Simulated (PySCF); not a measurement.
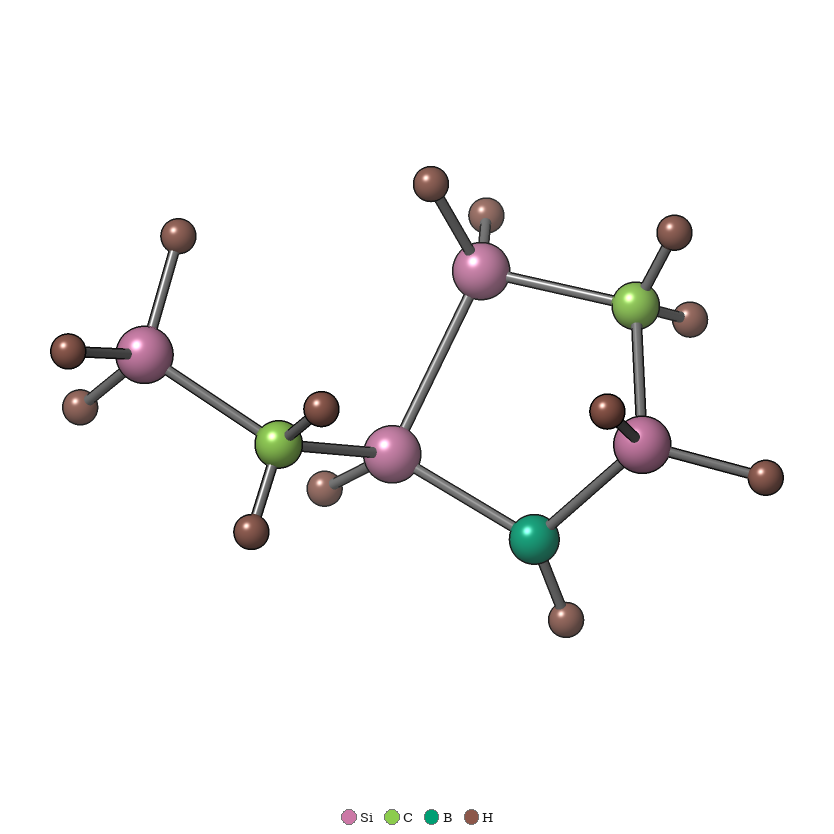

The computed structure is the end point of a GFN2-xTB optimisation. No frequency run is at hand to confirm it as a minimum. Properties computed with PBE0/pcSseg-1, gas phase (PySCF 2.14.0).

> Estimate the LUMO energy (Kohn–Sham orbital).

−3.02 eV.

> Give the dipole moment at this level.

0.87 D.

> Estimate the HOMO energy (Kohn–Sham orbital).

−7.46 eV.

The geometry is semi-empirical. Around B, Si such bond lengths and angles can be off by a tenth of an ångström or more and by several degrees, and values that hang on the shape move with them.

Run time: the PBE0/pcSseg-1 NMR shielding run behind this (20 atoms in its input) took 2.8 min of wall time on one thread of Intel Xeon at 2.5 GHz, with a peak memory of 1 GiB. The host was shared, so the time is rough.
